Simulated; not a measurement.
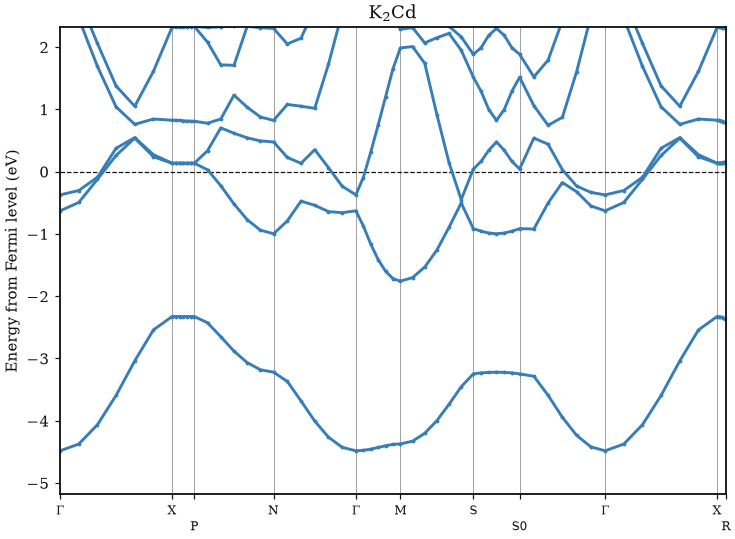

Source: calculation with the program.

Band structure. Energies are counted from the Fermi level. The path runs straight from each named point to the next. The path has few k points, so lines between them are rough.

Input of the run:

```
crystal:
  lattice:
    - [0.0, 4.315899, 0.0]
    - [4.315899, 0.0, 0.0]
    - [2.15795, 2.15795, -7.678098]
  atoms:
    - { symbol: Cd, position: [0.0, 0.0, 0.0] }
    - { symbol: K, position: [0.37, 0.37, 0.26] }
    - { symbol: K, position: [0.63, 0.63, 0.74] }
  symmetry: { tolerance: 0.0003 }
kpoints:
  mp_grid: { grid: [8, 8, 8], shift: [0, 0, 0] }
  band_path:
    path:
      - [0.0, 0.0, 0.0]
      - [0.5, 0.5, 0.5]
      - [0.5, 0.5, 0.25]
      - [0.0, 0.5, 0.0]
      - [0.0, 0.0, 0.0]
      - [0.0, 0.0, -0.5]
      - [0.0, 0.46050471, -0.26974764]
      - [0.0, 0.53949529, 0.26974764]
      - [0.0, 0.0, 0.0]
      - [0.5, 0.5, 0.5]
      - [0.46050471, 0.53949529, 0.5]
    npoints: 6
magnetization:
  spin_polarized: false
scf:
  occupations: { method: fermi_dirac }
  lower_state_search: "off"
  max_iter: 200
hamiltonian:
  pseudopotentials: { kind: paw }
  xc: pbesol
basis:
  ecutwfc: 420
  fft_grid_basis: typed
output:
  forces: true
  stress: true
  eigenvalues: true
  bader: true
  populations: true
  elf: true
  write_potential: true
  volumetric_format: npy
  dos:
    e_range: [-12, 8]
    de: 0.05
    projected: { site_lists: { Cd: [Cd], K: [K] } }
checkpoint:
  read: saved_state
```

Q: Is there a gap at the Fermi level?

A: A metal: bands cross the Fermi level along this path.

Q: Which levels at X lie nearest to the Fermi level?

A: At X the nearest levels lie 2.33 eV below and 0.13 eV above the Fermi level.

The structure was built from a prototype or by substitution, so it need not be a known phase.

Time and hardware: the run behind this (3 atoms in its input) took 47 s (wall time) on one thread (processor not recorded). The program was a development build.
